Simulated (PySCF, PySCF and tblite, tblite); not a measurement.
# C5H11+: a path driven as a shift of bonds, and NMR exchange, part 2 of 2

PySCF and tblite. Atoms count from 0.

## 11. Shieldings, saddle of leg 1: CAM-B3LYP/pcSseg-1

Job settings and geometry (Å):

```
{"job": {"kind": "nmr", "xc": "CAM-B3LYP", "basis": "pcSseg-1", "pop": false}, "charge": 1, "multiplicity": 1}
C      1.881273    -0.264735    -0.315943
C      0.827438     0.199618     0.661711
C     -0.628990     0.337058    -0.053921
C     -1.499663     1.015862     0.810073
C     -1.121168    -0.898907    -0.771407
H      1.663741    -1.255820    -0.735822
H      2.830125    -0.349898     0.237741
H      2.035364     0.448713    -1.138500
H      0.681038    -0.526126     1.475477
H      1.091198     1.169318     1.108825
H     -0.332947     1.179997    -0.741569
H     -2.506676     0.648601     1.062692
H     -1.190586     1.962702     1.274979
H     -2.141927    -0.762667    -1.154528
H     -1.115432    -1.767616    -0.095411
H     -0.472789    -1.136100    -1.624397
```

Log:

```text
coarse grid: 12256 points
cycle   1  E = -196.5670145584  dE =  6.547e-01  |g| = 3.684e-01  |ddm| = 3.195e+00
cycle   2  E = -196.5762026391  dE = -9.188e-03  |g| = 3.635e-01  |ddm| = 7.817e-01
cycle   3  E = -196.6098246589  dE = -3.362e-02  |g| = 5.338e-02  |ddm| = 3.059e-01
cycle   4  E = -196.6103481642  dE = -5.235e-04  |g| = 3.084e-02  |ddm| = 6.457e-02
cycle   5  E = -196.6105800612  dE = -2.319e-04  |g| = 3.151e-03  |ddm| = 2.509e-02
cycle   6  E = -196.6105831492  dE = -3.088e-06  |g| = 8.932e-04  |ddm| = 4.157e-03
final grid: 115136 points
cycle   7  E = -196.6541648259  dE = -2.602e-05  |g| = 4.239e-03  |ddm| = 1.567e-02
cycle   8  E = -196.6541660146  dE = -1.189e-06  |g| = 3.717e-03  |ddm| = 5.909e-03
cycle   9  E = -196.6541694010  dE = -3.386e-06  |g| = 4.284e-04  |ddm| = 2.666e-03
cycle  10  E = -196.6541694410  dE = -4.000e-08  |g| = 1.548e-04  |ddm| = 4.206e-04
cycle  11  E = -196.6541694478  dE = -6.750e-09  |g| = 2.744e-05  |ddm| = 1.340e-04
cycle  12  E = -196.6541694480  dE = -2.428e-10  |g| = 7.483e-06  |ddm| = 3.077e-05
converged SCF energy = -196.6541694480

GIAO shielding tensors (ppm)
atom      isotropic    diamagn.    paramagn.     s11        s22        s33       span
  0 C      162.904     245.995     -83.091    145.509    162.453    180.750     35.241
  1 C      126.070     250.266    -124.195     94.602    116.368    167.241     72.639
  2 C       80.002     257.228    -177.226      2.519     73.903    163.582    161.062
  3 C     -152.246     255.985    -408.231   -386.119   -209.122    138.502    524.621
  4 C      166.307     245.498     -79.191    151.943    162.948    184.028     32.085
  5 H       29.082      29.513      -0.430     24.718     28.817     33.712      8.993
  6 H       28.984      26.663       2.322     24.660     25.968     36.325     11.665
  7 H       29.529      29.081       0.448     26.032     27.047     35.509      9.477
  8 H       28.537      31.243      -2.706     24.388     27.750     33.472      9.083
  9 H       27.961      31.236      -3.275     23.657     26.851     33.376      9.719
 10 H       26.115      31.293      -5.177     22.362     25.845     30.140      7.777
 11 H       19.059      28.132      -9.073      7.378     22.461     27.338     19.960
 12 H       18.610      28.640     -10.030      5.621     23.028     27.181     21.560
 13 H       28.898      28.253       0.645     25.097     25.989     35.609     10.512
 14 H       29.431      29.296       0.135     25.755     27.217     35.320      9.565
 15 H       29.070      29.306      -0.235     23.915     29.110     34.185     10.270
```

Run time: 19 s. Hardware: 1 thread of Intel Xeon Platinum 8375C at 2.90GHz, shared host; peak memory 0.74 GiB.

Key values: HOMO -15.82 eV, LUMO -8.36 eV.

## 12. Shieldings, end: CAM-B3LYP/pcSseg-1

Job settings and geometry (Å):

```
{"job": {"kind": "nmr", "xc": "CAM-B3LYP", "basis": "pcSseg-1", "pop": false}, "charge": 1, "multiplicity": 1}
C      2.026137     0.609684     0.330700
C      0.662254    -0.006606     0.573142
C     -0.762363    -0.103841    -0.702652
C     -0.536902     0.974440     0.195176
C     -1.771517    -1.157700    -0.508938
H      2.157574     0.902217    -0.721304
H      2.816610    -0.109367     0.585767
H      2.149095     1.505224     0.955376
H      0.636097    -0.981660     0.006916
H      0.445931    -0.358128     1.593497
H     -0.239182    -0.068841    -1.668337
H     -1.248306     1.106692     1.015997
H     -0.145858     1.909369    -0.217478
H     -2.637859    -0.813985    -1.109384
H     -2.110314    -1.247389     0.531863
H     -1.471133    -2.130354    -0.921329
```

Log:

```text
coarse grid: 12256 points
cycle   1  E = -196.6087429182  dE =  8.005e-01  |g| = 3.512e-01  |ddm| = 3.195e+00
cycle   2  E = -196.6211485565  dE = -1.241e-02  |g| = 3.099e-01  |ddm| = 6.943e-01
cycle   3  E = -196.6436402800  dE = -2.249e-02  |g| = 3.053e-02  |ddm| = 2.432e-01
cycle   4  E = -196.6438568951  dE = -2.166e-04  |g| = 1.318e-02  |ddm| = 4.066e-02
cycle   5  E = -196.6438978864  dE = -4.099e-05  |g| = 3.551e-03  |ddm| = 1.213e-02
cycle   6  E = -196.6439011974  dE = -3.311e-06  |g| = 5.282e-04  |ddm| = 3.604e-03
final grid: 115136 points
cycle   7  E = -196.6870856989  dE = -2.962e-05  |g| = 3.560e-03  |ddm| = 1.823e-02
cycle   8  E = -196.6870868981  dE = -1.199e-06  |g| = 2.910e-03  |ddm| = 4.844e-03
cycle   9  E = -196.6870889861  dE = -2.088e-06  |g| = 1.865e-04  |ddm| = 1.983e-03
cycle  10  E = -196.6870889939  dE = -7.805e-09  |g| = 1.273e-04  |ddm| = 3.193e-04
cycle  11  E = -196.6870889981  dE = -4.241e-09  |g| = 2.630e-05  |ddm| = 1.140e-04
cycle  12  E = -196.6870889984  dE = -2.406e-10  |g| = 5.401e-06  |ddm| = 3.439e-05
converged SCF energy = -196.6870889984

GIAO shielding tensors (ppm)
atom      isotropic    diamagn.    paramagn.     s11        s22        s33       span
  0 C      166.469     244.558     -78.089    145.219    165.593    188.597     43.379
  1 C      182.485     258.141     -75.656    114.554    175.479    257.421    142.867
  2 C       -0.229     260.338    -260.567   -123.319    -40.181    162.812    286.131
  3 C      126.256     254.493    -128.237     95.937    119.900    162.930     66.993
  4 C      154.757     247.473     -92.715    134.343    155.043    174.886     40.543
  5 H       30.495      29.140       1.355     25.631     28.401     37.453     11.821
  6 H       29.240      27.081       2.160     24.077     26.323     37.321     13.244
  7 H       29.264      27.587       1.678     24.434     27.225     36.133     11.699
  8 H       29.650      34.551      -4.901     23.212     31.778     33.961     10.749
  9 H       29.933      31.717      -1.784     23.206     26.660     39.934     16.728
 10 H       23.907      32.249      -8.342     20.292     24.531     26.898      6.606
 11 H       27.421      31.205      -3.784     24.158     24.814     33.290      9.132
 12 H       27.912      31.253      -3.341     23.897     26.067     33.772      9.875
 13 H       28.438      25.393       3.046     24.404     25.307     35.603     11.198
 14 H       29.107      28.807       0.300     24.961     28.091     34.269      9.308
 15 H       28.094      27.482       0.612     24.019     26.331     33.932      9.914
```

Wall time 19 s (1 thread of Intel Xeon Platinum 8375C at 2.90GHz, shared host); peak memory 0.74 GiB.

This run: HOMO -16.12 eV, LUMO -5.66 eV.

## 13. Kinetics and line shapes

Job settings and geometry (Å):

```
{"job": {"smiles": "CC[C+](C)C", "charge": 1, "mult": 1, "motion": "shift", "what": "1,2-shift in a cation", "atoms": [10, 3, 2], "drives": [{"terms": [["d", [10, 3], 1], ["d", [10, 2], -1]], "neg": true, "n": 14}], "study": "path", "level": {"kind": "nmr", "xc": "CAM-B3LYP", "basis": "pcSseg-1"}, "fields": [60, 300, 900], "first": 2, "seed": 897, "refine": {"xc": "PBE0", "basis": "def2-SVP"}, "kind": "path"}, "charge": 1, "multiplicity": 1}
C      1.870158    -0.661032    -0.137388
C      0.869496     0.275058     0.515705
C     -0.510966     0.219796     0.069904
C     -1.498968     1.100756     0.669080
C     -0.913531    -0.706094    -0.966975
H      1.600060    -1.703461     0.015295
H      2.853224    -0.506523     0.297326
H      1.947369    -0.478472    -1.206770
H      0.870411     0.131103     1.607348
H      1.207400     1.318746     0.421941
H     -1.989823     1.692747    -0.110296
H     -2.315935     0.506330     1.091417
H     -1.096181     1.761643     1.432078
H     -1.971492    -0.660256    -1.209814
H     -0.636464    -1.727069    -0.681531
H     -0.314495    -0.533516    -1.868311
```

Log:

```text
stationary points (kcal/mol above the start)
  n  kind          group   xTB      DFT    lowest mode
  0  minimum      Cs       0.00     0.00      79.0
  1  saddle       C1      37.74    35.76    -202.0
  2  minimum      C1      16.50    15.31      94.2

GFN2-xTB energies: T/K, barrier G, reaction G (kcal/mol), k forward, k back (1/s)
 150.00    37.39    17.14   2.06e-42   9.75e-18
 200.00    37.45    17.15   9.99e-29   2.76e-10
 250.00    37.52    17.17   1.65e-20   8.35e-06
 298.15    37.61    17.18   3.37e-15    0.00666
 350.00    37.71    17.21   4.13e-11       1.15
 400.00    37.82    17.24   3.61e-08       47.1
 500.00    38.07    17.30   0.000478   8.67e+03

PBE0-D3(BJ)/def2-SVP energies: T/K, barrier G, reaction G (kcal/mol), k forward, k back (1/s)
 150.00    36.38    14.11   6.22e-41   1.14e-20
 200.00    36.43    14.12   1.29e-27   1.74e-12
 250.00    36.51    14.14   1.27e-19   1.45e-07
 298.15    36.59    14.16   1.87e-14   0.000223
 350.00    36.70    14.18   1.78e-10     0.0637
 400.00    36.81    14.21   1.29e-07       3.75
 500.00    37.05    14.27    0.00133   1.14e+03

CAM-B3LYP/pcSseg-1 + D3(BJ) energies: T/K, barrier G, reaction G (kcal/mol), k forward, k back (1/s)
 150.00    35.41    15.95   1.58e-39   1.37e-16
 200.00    35.47    15.96   1.45e-26      2e-09
 250.00    35.54    15.97   8.85e-19   4.08e-05
 298.15    35.63    15.99   9.52e-14     0.0252
 350.00    35.73    16.02   7.12e-10       3.57
 400.00    35.84    16.05   4.35e-07        127
 500.00    36.09    16.11     0.0035   1.92e+04
```

Barriers by level (kcal/mol; entropies in cal/(mol K)). Zero-point and thermal terms come from xTB in every row. ΔG‡ leaves symmetry out; the rate counts equivalent paths (a factor of 2); effective ΔG‡, where given, is the barrier that would give that rate by Eyring's equation alone:

| level | ΔE‡ | with zero-point | ΔH‡ | ΔS‡ | ΔG‡ (298 K) | ΔE of reaction | k at 298 K (1/s) | effective ΔG‡ |
| --- | --- | --- | --- | --- | --- | --- | --- | --- |
| GFN2-xTB | 37.74 | 37.35 | 37.02 | -2.0 | 37.61 | 16.50 | 3.4e-15 | 37.20 |
| PBE0-D3(BJ)/def2-SVP | 36.72 | 36.33 | 36.01 | -2.0 | 36.59 | 13.47 | 1.9e-14 | 36.18 |
| CAM-B3LYP/pcSseg-1 + D3(BJ) | 35.76 | 35.37 | 35.04 | -2.0 | 35.63 | 15.31 | 9.5e-14 | 35.22 |

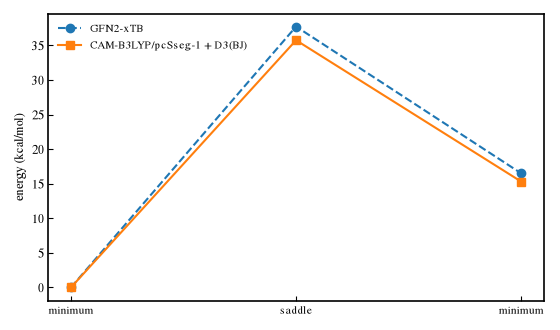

The xTB stationary points, at both levels.

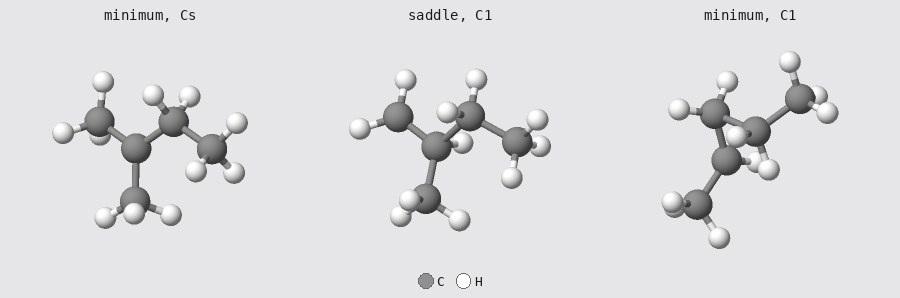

The stationary points in order.

Sites that the driver pairs across this motion, and where their lines would merge (no couplings; faster rotations or exchange between molecules can average them sooner):

| nucleus | sites: shielding (ppm) | proton frequency (MHz) | spread (Hz) | coalescence (K) | lines at 298 K |
| --- | --- | --- | --- | --- | --- |
| ¹³C | C2: -177.9; C2 (end): -0.2 | 900 | 40205 | not given | – |
| ¹³C | C1: 119.7; C1 (end): 182.5 | 900 | 14217 | not given | – |
| ¹³C | C4: 135.5; C4 (end): 154.8 | 900 | 4364 | not given | – |
| ¹H | H10, H11, H12: 27.42; H10 (end): 23.91; H11 (end): 27.42; H12 (end): 27.91 | 900 | 3604 | not given | – |
| ¹H | H8, H9: 27.08; H8 (end): 29.65; H9 (end): 29.93 | 900 | 2568 | not given | – |
| ¹³C | C3: 133.1; C3 (end): 126.3 | 900 | 1554 | not given | – |
| ¹³C | C0: 172.5; C0 (end): 166.5 | 900 | 1356 | not given | – |
| ¹H | H13, H14, H15: 27.47; H13, H14, H15 (end): 28.55 | 900 | 966 | not given | – |

A dash: the driver gave no coalescence for this row (it judged the minor form too scarce).

Rows that set an atom against itself at the end compare its shielding in the two forms.

## 14. What came out

What follows sums up all 2 parts.

| quantity | value |
| --- | --- |
| barrier (CAM-B3LYP/pcSseg-1 + D3(BJ)) | ΔE‡ 35.8, ΔG‡(298 K) 35.6 kcal/mol |
| barrier (GFN2-xTB) | ΔE‡ 37.7 kcal/mol |
| rate at 298 K | 9.5e-14 s⁻¹ |
| end of the path | 15.3 kcal/mol from the start |

DFT puts the top 35.8 kcal/mol above the start (xTB: 37.7); the rate from the DFT barrier is 9.5e-14 s⁻¹ at 298 K. An error of 1.4 kcal/mol changes that rate tenfold.
